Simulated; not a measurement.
# Liquid 72SiO2-16K2O-12SrO (mol %) at 1500 K (92 atoms): cost and accuracy of settings, part 2 of 2

Aim: see how far forces, energy, pressure and gap of liquid 72SiO2-16K2O-12SrO (mol %) at 1500 K (92 atoms) move when the settings change, and what each change costs. A setting counts as converged where the r.m.s. difference of forces stays under 1 % of the r.m.s. force.

Kohn-Sham DFT, PBE, PAW (set soft_2), plane waves.

The cell: 23 Si, 10 K, 4 Sr and 55 O. The network of bonds at the start is that of the classical potential that made the cell. Only the Γ point is sampled, in a cell whose shortest periodic width is 11 Å.

So far. Step 3 (Support functions low): Forces differ from the reference by 0.83 meV/Å r.m.s., 0.028 % of their size, well within a tolerance of 1 %; the energy by -4.3 meV/atom. It took 1.8 min and 14 cycles; the reference's time can't be set against it, since the two runs asked for unlike analyses. Step 4 (Cutoff 500 eV): Forces differ from the reference by 0.74 meV/Å r.m.s., 0.025 % of their size, well within a tolerance of 1 %; the energy by -2.8 meV/atom.

### 5. JTH PAW set (1380 eV)

The potentials are swapped, which tests an error that a higher cutoff doesn't remove. Both sets freeze the same number of core electrons. Besides, the cutoff goes from 420 to 1380 eV.

This step: Kohn-Sham DFT, PBE, PAW (jth set), plane waves.

input.yaml

```yaml
crystal:
  lattice:
    - [11.2919, 0.0, 0.0]
    - [0.0, 11.2919, 0.0]
    - [0.0, 0.0, 11.2919]
  atoms:
    [... the 92 atom lines of step 2 ...]
kpoints:
  mp_grid: { grid: [1, 1, 1] }
hamiltonian:
  xc: pbe
  pseudopotentials: { kind: paw, source: jth }
scf:
  occupations: { method: fixed }
output:
  forces: true
  stress: true
  populations: intrinsic
  dos:
    method: { smearing: { sigma: 0.08 } }
    de: 0.1
    projected: { site_lists: { K: [K], O: [O], Si: [Si], Sr: [Sr] } }
  eigenvalues: true
```

Started as:

```console
$ dft run input.yaml --threads 8 --pin off --max-ram 15872MiB --backend cpu --events-out ev --progress --plain --runs-dir out
```

Numbers of over 12 decimals in the logs are rounded to 6 here.

What it wrote:

```text
Warning: <dir> the checks of this Si dataset prove no rule for summing its radial tables, as where they were carried onto another mesh than they were made on, and Gregory's rule is taken, under which a leading mesh point left out moves its sums only by what lay on the interval it spanned. [...]
Warning: <dir> the checks of this K dataset prove no rule for summing its radial tables, as where they were carried onto another mesh than they were made on, and Gregory's rule is taken, under which a leading mesh point left out moves its sums only by what lay on the interval it spanned. [...]
Warning: <dir> the checks of this Sr dataset prove no rule for summing its radial tables, as where they were carried onto another mesh than they were made on, and Gregory's rule is taken, under which a leading mesh point left out moves its sums only by what lay on the interval it spanned. [...]
Warning: <dir> the checks of this O dataset prove no rule for summing its radial tables, as where they were carried onto another mesh than they were made on, and Gregory's rule is taken, under which a leading mesh point left out moves its sums only by what lay on the interval it spanned. [...]
Sr: projections on atomic orbitals take those of the free atom [Ar 3d10] 4s2 4p6 4d0 5s2, of charge +0.00 (hamiltonian.pseudopotentials.projection_atoms); the dataset's partial waves leave at most 1.9e-6 of an orbital's norm unspanned inside its sphere
[...]
Crystal: 92 atoms, lattice volume = 1439.796 Å³
Basis set: ecut = 1380 eV, 167661 PW (Γ), exchange–correlation on 360×360×360 points (8 copies of the dense FFT grid, shifted against one another)
Bands: 368, of which v1, the nominal top of the filled ones, is band 276 counted from 1 (275 counted from 0)
Symmetry: 1 space group operations
[...]
k-points: 1
[...]
SCF iter   1: F=—  HF=-75492.369176 eV  |F-HF|=—  |Δ(HF+E_count)|=         —  Δρ=8.91e-2  dr2=1.36e2  ethr=3.10e-3  ⟨swp⟩=9.0  Hψ=1830  notcnv=0  defer=88
[...]
SCF iter  14: F=—  HF=-75448.470410 eV  |F-HF|=—  |Δ(HF+E_count)|=   4.12e-7  Δρ=3.14e-6  dr2=1.23e-7  ethr=1.81e-11  ⟨swp⟩=28.0  Hψ=4076  notcnv=0
SCF iter  15: F=-75448.470410 eV  HF=-75448.470410 eV  |F-HF|=2.91e-10  |Δ(HF+E_count)|=   3.35e-8  Δρ=1.16e-6  dr2=1.88e-8  ethr=1.81e-11  ⟨swp⟩=7.0  Hψ=1872  notcnv=0
SCF 1 converged in 15 iterations: F = -75448.470410 eV  dr2 = 1.88e-8
[...]
SCF converged after 15 iterations
Free energy (F): -75448.470410 eV
[...]
Internal energy: -75448.470410 eV  (E = F + TS)
E sigma→0 (E₀):  -75448.470410 eV
Fermi energy:    4.887064 eV
[...]
Σ components = -75448.470410   (vs F -75448.470410, Δ=0.00e0)
--- Forces (eV/Å), atoms counted from 1 ---
  atom   1  Si     3.62105631     5.60409338     9.05675794
  atom   2  Si    -3.46482400    -3.67904537    -1.46635367
  atom   3  Si    -0.76072566    -2.45371612     1.88419991
  atom   4  Si    -0.28725273     1.79586331     8.80532914
[...]
atom  92  O      1.30368365    -0.48662612    -0.79001320
  max |Σ_I F_I| component: 2.27e-5 eV/Å
--- Stress (GPa, compression-positive) ---
        5.366891       0.805341       2.372761
        0.805341       6.075691       1.434478
        2.372761       1.434478       8.392109
  P = ⅓ Tr σ = 6.6116 GPa (66.116 kbar)
--- Band table (eV) ---
[...]
--- intrinsic populations: 92 sites ---
  site symbol       q [e]
     0     Si      2.3978
     1     Si      2.3132
     2     Si      2.2434
[...]
91      O      6.9257
  spilling = -0.000000 (of n_electrons = 552.000000)
```

It took 93 s on 8 threads of Arm Neoverse V2, shared host; peak memory 12 GiB; 12 min of CPU time.

Notices of the run: radial quadrature taken.

Keys that differ from the reference: hamiltonian.pseudopotentials.kind = "paw" and hamiltonian.pseudopotentials.source = "jth".

Forces differ from the reference by 117 meV/Å r.m.s., 4.0 % of their size; the pressure by -1.1 GPa and the gap by +0.0056 eV. It took 93 s and 15 cycles; the reference's time can't be set against it, since the two runs asked for unlike analyses.

### 6. Functional r2SCAN (500 eV)

The meta-GGA r2SCAN uses the kinetic energy density as well as the density and its gradient. Besides, the cutoff goes from 420 to 500 eV.

This step: Kohn-Sham DFT, r2SCAN, PAW (set soft_2), plane waves.

input.yaml: that of step 5 with these lines changed.

```diff
@@ -10,4 +10,3 @@
 hamiltonian:
-  xc: pbe
-  pseudopotentials: { kind: paw, source: jth }
+  xc: r2scan
 scf:
@@ -17,3 +16,3 @@
   stress: true
-  populations: intrinsic
+  populations: true
   dos:
```

What it wrote:

```text
[...]
Crystal: 92 atoms, lattice volume = 1439.796 Å³
Basis set: ecut = 500 eV, 36377 PW (Γ), exchange–correlation on 360×360×360 points (64 copies of the dense FFT grid, shifted against one another)
Bands: 368, of which v1, the nominal top of the filled ones, is band 276 counted from 1 (275 counted from 0)
Symmetry: 1 space group operations
[...]
k-points: 1
[...]
SCF iter   1: F=—  HF=-75703.383566 eV  |F-HF|=—  |Δ(HF+E_count)|=         —  Δρ=7.68e-3  dr2=1.08e0  dr2_τ=7.16e0  ethr=1.77e-3  ⟨swp⟩=5.0  Hψ=1451  notcnv=0  defer=89
[...]
SCF iter  10: F=—  HF=-75705.763415 eV  |F-HF|=—  |Δ(HF+E_count)|=   4.59e-7  Δρ=2.67e-6  dr2=1.27e-7  dr2_τ=1.14e-8  ethr=1.81e-11  ⟨swp⟩=22.0  Hψ=2881  notcnv=0
SCF iter  11: F=-75705.763416 eV  HF=-75705.763416 eV  |F-HF|=1.66e-8  |Δ(HF+E_count)|=   1.18e-7  Δρ=1.17e-6  dr2=2.22e-8  dr2_τ=2.05e-9  ethr=1.81e-11  ⟨swp⟩=5.0  Hψ=1317  notcnv=0
SCF 1 converged in 11 iterations: F = -75705.763416 eV  dr2 = 2.22e-8
[...]
SCF converged after 11 iterations
Free energy (F): -75705.763416 eV
[...]
Internal energy: -75705.763416 eV  (E = F + TS)
E sigma→0 (E₀):  -75705.763416 eV
Fermi energy:    4.554608 eV
[...]
Σ components = -75705.763416   (vs F -75705.763416, Δ=0.00e0)
--- Forces (eV/Å), atoms counted from 1 ---
  atom   1  Si     3.77661698     5.77650507     9.47419719
  atom   2  Si    -3.59131619    -3.72527606    -1.50497099
  atom   3  Si    -0.75648797    -2.41175834     1.92591536
  atom   4  Si    -0.38538643     1.82978479     9.17615658
[...]
atom  92  O      1.27118277    -0.46143277    -0.89672255
  max |Σ_I F_I| component: 1.05e-4 eV/Å
--- Stress (GPa, compression-positive) ---
        2.635393       0.759598       2.515479
        0.759598       3.381372       1.448249
        2.515481       1.448249       5.846189
  P = ⅓ Tr σ = 3.9543 GPa (39.543 kbar)
--- Band table (eV) ---
[...]
--- Löwdin populations: 92 sites ---
  site symbol       q [e]
     0     Si      2.3537
     1     Si      2.2605
     2     Si      2.1906
[...]
91      O      6.8503
  spilling = 0.012226 (of n_electrons = 552.000000)
```

Wall time 33 s (8 threads); peak memory 4.2 GiB; 4.2 min of CPU time.

Forces differ from the reference by 171 meV/Å r.m.s., 5.8 % of their size; the pressure by -3.7 GPa and the gap by +0.45 eV. It took 33 s and 11 cycles; the reference's time can't be set against it, since the two runs asked for unlike analyses.

### 7. The ladder side by side

Each row is set against the plane-wave reference (Kohn-Sham DFT, PBE, PAW (set soft_2), plane waves; r.m.s. force component 2.96 eV/Å). Energies are set beside the reference only for runs with its functional, potentials and electron count. The program adds a Pulay correction for the finite basis to its stress, so pressure follows the cutoff otherwise than in a code without one. Times are for 8 threads of Arm Neoverse V2, shared host. The reference's time includes ELF and grids, which some other runs skip.

```tsv
run	Δ force, r.m.s. (meV/Å)	share of r.m.s. force (%)	Δ energy (meV/atom)	Δ pressure (GPa)	Δ gap (eV)	cycles	time	host memory (GiB)
reference	-	-	-	-	-	11	15 s	1.8
support functions low	0.83	0.028	-4.29	0.0023	-2.0e-4	14	1.8 min	4.1
cutoff 500 eV	0.743	0.0251	-2.80	0.0085	6.0e-4	11	16 s	2.3
JTH PAW set (1380 eV)	117	3.96	-	-1.07	0.0056	15	93 s	12
functional r2SCAN (500 eV)	171	5.77	-	-3.73	0.446	11	33 s	4.2
```

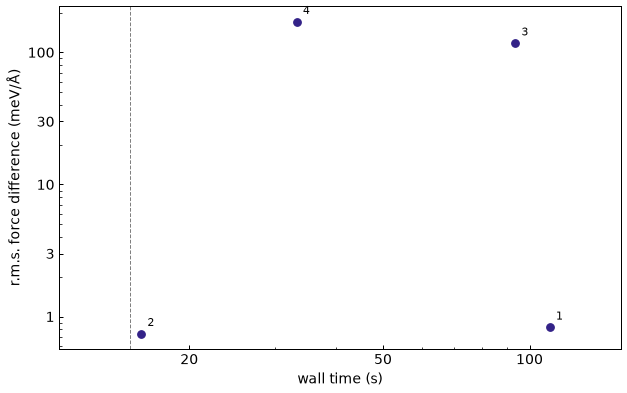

Force difference from the reference against wall time; the dashed line marks the reference's time. Points: 1 support functions low; 2 cutoff 500 eV; 3 JTH PAW set (1380 eV); 4 functional r2SCAN (500 eV).

### 8. What the reference run shows

The comparisons rest on this run, so its electronic structure is set out here.

Length of the force by element:

```tsv
element	coordination	atoms	mean length of the force (eV/Å)	spread	least	most
K	all	10	1.03	0.593	0.197	2.38
O	all	55	4.09	3.15	0.339	14.5
Si	all	23	5.50	3.16	0.798	12.4
Sr	all	4	1.54	0.568	0.647	2.22
```

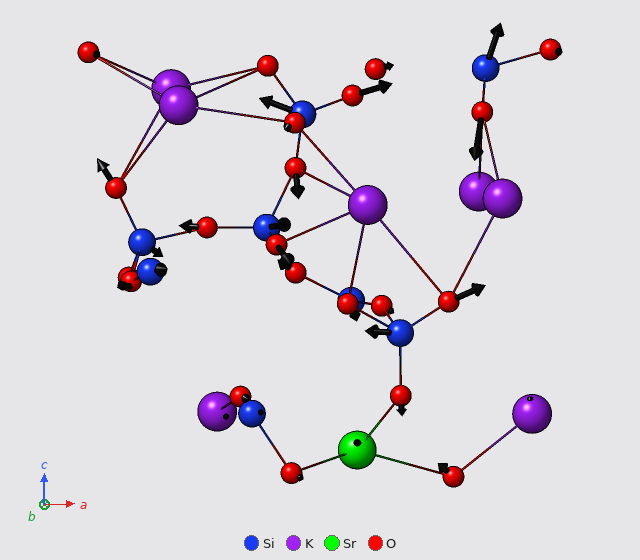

Forces as arrows; the longest in the cell is 14.5 eV/Å. Drawn is a slice 5 Å thick, seen along the normal of the ac plane. Bonds to atoms that aren't drawn are left out.

Löwdin charges by element (they lack the spilled electrons, 0.074 e an atom on average):

```tsv
element	coordination	atoms	mean charge (e)	spread	least	most
K	all	10	0.866	0.0117	0.841	0.885
O	all	55	-0.871	0.0874	-1.06	-0.769
Si	all	23	1.69	0.0613	1.53	1.80
Sr	all	4	1.81	0.0126	1.79	1.82
```

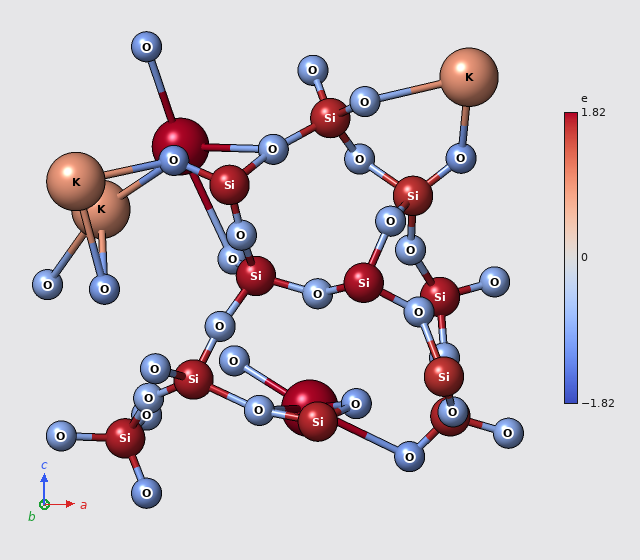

Atoms coloured by Löwdin charge. Drawn is a slice 5 Å thick, seen along the normal of the ac plane.

States in the cell by windows of 1 eV, zero at the Fermi level; the larger projections on atomic orbitals stand beside the total:

```tsv
from (eV)	to (eV)	total	O p	Si p
-10	-9	12.1	8.3	1.1
-9	-8	15.8	11.6	2.3
-8	-7	22.5	17.0	4.2
-7	-6	17.0	13.2	2.7
-6	-5	38.9	32.2	3.4
-5	-4	55.9	49.3	2.9
-4	-3	58.0	52.9	2.0
-3	-2	45.2	42.1	1.0
-2	-1	36.0	33.8	0.8
-1	0	15.3	14.3	0.4
0	1	1.4	1.3	0.0
1	2	2.0	0.1	0.0
2	3	2.6	0.2	0.1
3	4	15.7	1.3	1.6
4	5	24.9	1.9	3.8
```

The curve was stored every 0.10 eV, coarse against its broadening of 0.08 eV, so these counts are rough.

With fixed occupations the program's Fermi level is the highest filled level; weight inside the gap is the broadening of levels at its edges.

Between -26 and -10 eV lie 206 more states.

The stored curve holds about 524 of the 552 electrons; the rest, give or take the few that broadening carries across the Fermi level, lie in deeper levels below its range.

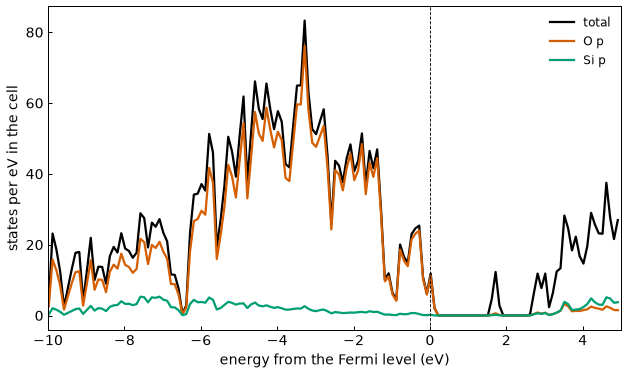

Total and projected density of states, with the broadening of the input.

The levels nearest the highest filled one (over half full), pooled over k-points and spins:

```tsv
level less the highest filled one (eV)	occupation
-0.562	2
-0.441	2
-0.410	2
-0.283	2
-0.247	2
0	2
1.71	0
2.80	0
3.00	0
3.29	0
3.47	0
3.56	0
```

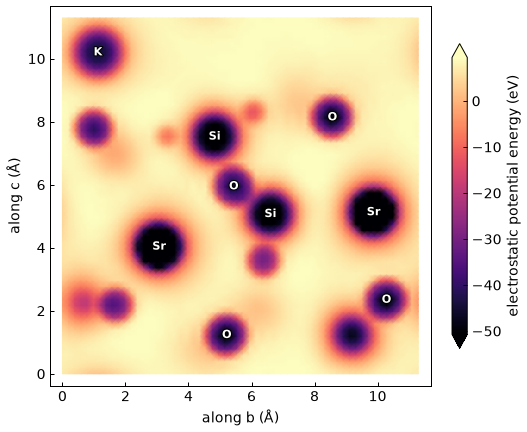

Electrostatic potential energy in the bc plane at fractional x = 0.577, with atoms of Si and K and Sr and O within 0.2 Å of it. With pseudopotentials it is smooth inside the atoms' cores, unlike the true potential. The map starts off the cell's origin, so that atoms lie inside it.

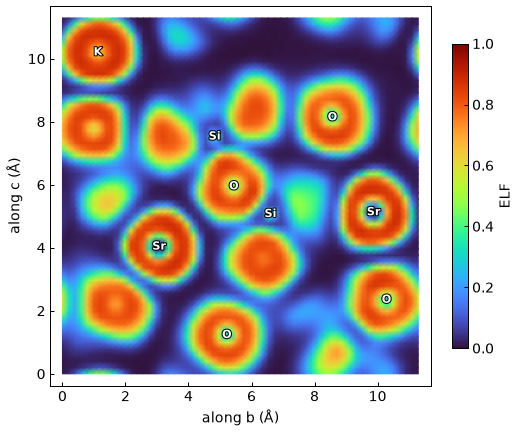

ELF in the bc plane at fractional x = 0.577, with atoms of Si and K and Sr and O within 0.2 Å of it. It is the smooth field of the valence electrons, not physical close to the nuclei. The map starts off the cell's origin, so that atoms lie inside it.

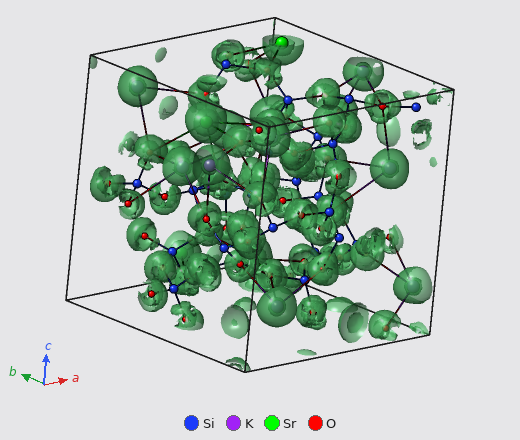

Surface of ELF = 0.81.

Mean Löwdin charges: K +0.87, O -0.87, Si +1.69, Sr +1.81 e (they miss 1.2 % of the electrons, so they add up to more than the cell's charge).

### 9. Distances and neighbours

Bonds and neighbours are counted at the geometry of the runs.

Density 2.62 g/cm³, 15.65 Å³ an atom.

g(r), total and by pair (bins of 0.2 Å):

```tsv
r (Å)	total	O-O	O-Si	O-K	O-Sr	Si-Si	Si-K
1.40	0.76	0.00	2.54	0.00	0.00	0.00	0.00
1.60	3.05	0.00	10.22	0.00	0.00	0.00	0.00
1.80	0.94	0.00	3.14	0.00	0.00	0.00	0.00
2.00	0.04	0.00	0.12	0.00	0.00	0.00	0.00
2.20	0.00	0.00	0.00	0.00	0.00	0.00	0.00
2.40	0.92	1.73	0.07	1.06	2.74	0.00	0.00
2.60	1.61	3.67	0.00	1.71	1.16	0.00	0.00
2.80	1.24	2.22	0.06	1.95	1.62	0.80	0.00
3.00	0.84	0.59	0.20	1.49	1.75	2.83	0.81
3.20	0.86	0.51	0.53	0.72	1.54	3.84	1.43
3.40	0.83	0.76	0.62	0.71	0.68	0.93	1.94
3.60	0.76	0.52	1.07	0.39	1.21	0.17	0.98
3.80	1.16	0.69	2.08	0.72	0.54	0.16	1.54
4.00	1.06	0.90	1.29	0.79	0.99	0.28	2.02
4.20	1.30	0.73	1.90	1.48	1.18	0.73	1.99
4.40	1.00	0.94	1.23	0.91	1.22	0.90	0.26
4.60	0.98	1.13	0.76	1.03	0.98	1.31	0.58
4.80	0.95	1.18	0.63	1.09	0.91	1.29	0.64
5.00	1.07	1.30	0.85	1.09	1.15	1.45	0.40
5.20	0.96	1.32	0.55	0.85	1.45	1.11	0.45
5.40	1.08	1.27	0.87	1.42	0.91	0.74	1.29
```

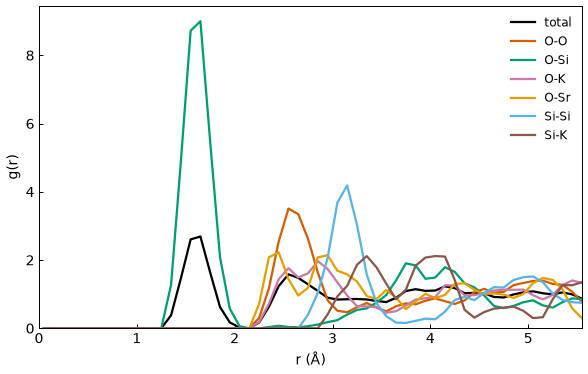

Pair distribution functions, lightly smoothed.

The surroundings of O81, which bears the longest force, nearest first, numbered as they follow in the input and with coordinates relative to it.

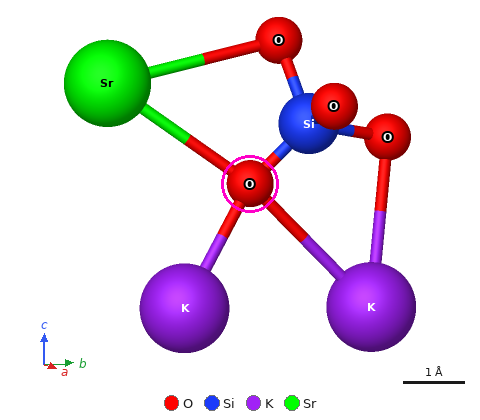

The atoms of the table, within 3.0 Å (arrows a, b, c point along x, y, z); some may hide others; the central atom is ringed.

```tsv
atom	x	y	z	distance (Å)	Löwdin charge (e)	Fx	Fy	Fz (eV/Å)
O81	0.00	0.00	0.00	0.00	-1.04	-2.49	-9.58	-10.63
Si1	0.15	0.98	0.99	1.40	1.58	3.69	5.94	9.32
K29	0.41	-1.28	-2.01	2.41	0.87	0.42	0.05	-0.19
O67	1.73	0.92	1.44	2.43	-1.06	1.55	1.18	-0.50
O40	-0.65	0.71	2.31	2.51	-1.03	-2.77	-1.41	2.46
O51	-0.37	2.52	0.66	2.63	-0.84	-1.79	2.78	-0.66
Sr37	-0.45	-2.35	1.71	2.94	1.82	-0.94	1.39	0.00
K33	0.06	2.10	-2.13	2.99	0.89	-0.60	-0.25	-0.49
```

### 10. What came out

```json
{"free energy per atom": "-820.2547 eV/atom", "pressure": "7.685 GPa", "r.m.s. force component": "2.96 eV/Å", "gap (highest filled to lowest empty level)": "1.71 eV", "wall time of the 5 DFT runs": "4.5 min"}
```

**Reading.** Tightening the reference moves its forces by 0.025 % with a cutoff of 500 eV, within the tolerance. No finished run tests a denser k-mesh on its own, so convergence there is open. Of the other numerical variants, support functions low (0.028 %) stays within 1 % of the reference. Among the changes of functional, dispersion, potentials or spin set against this reference, functional r2SCAN (500 eV) moves the forces most, by 171 meV/Å r.m.s. (5.8 %). At 92 atoms the run with support functions low takes roughly 7.3 times the time of plane waves (whose run also made extra analyses, so the like-for-like ratio is larger), in 14 SCF cycles against 11. Differences between support functions and plane waves include what basis error the plane-wave run still has.

The highest filled and lowest empty levels differ by 1.71 eV (at Γ alone); a semilocal functional tends to put such gaps too low. In a disordered cell it changes from sample to sample and from frame to frame.

Caveats: The force components of 3.0 eV/Å r.m.s. come partly from thermal motion and partly from the difference between the classical potential and DFT. The stress is far from hydrostatic: its diagonal is 6.4, 7.2, 9.4 GPa, compression counted positive. The pressure of 7.7 GPa is that of one thermal frame, in which the classical model's bond lengths enter as well as the volume, without the kinetic term.

[Logs are printed without paths, hosts, clocks, repeated set-up lines and the standing remarks that a program may print on its own settings, such as how far it seeks lower states.]

[Hosts, paths, dates, database ids (printed as entryN), source tags and the programs' standing remarks are cut or masked in the printed files.]
